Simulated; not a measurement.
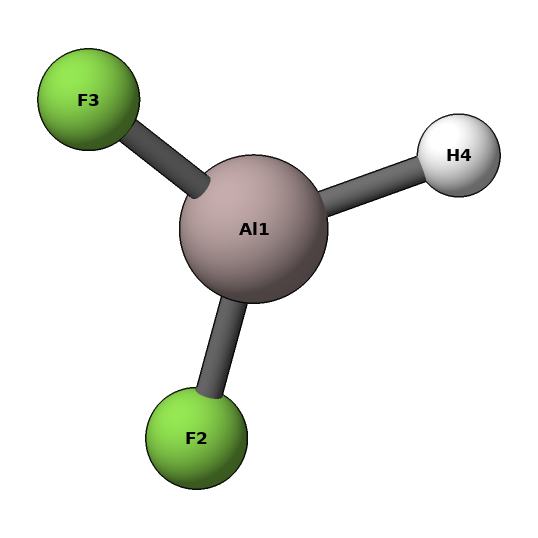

The questions are on Mulliken charges. The computed structure is the end point of a PBE0-D4/def2-TZVP optimisation. Properties computed with RKS PBE0-D4/def2-TZVP.

Give the Mulliken charges atom by atom.

| atom | value (e) |
| --- | --- |
| Al1 | 0.74 |
| F2 | −0.34 |
| F3 | −0.34 |
| H4 | −0.07 |

Mulliken values depend strongly on the basis set and can even reverse the polarity of a bond.

The PBE0-D4/def2-TZVP vibrational analysis behind this (4 atoms in its input) took 15 s of wall time on 2 threads (processor not recorded). The program was a development build.
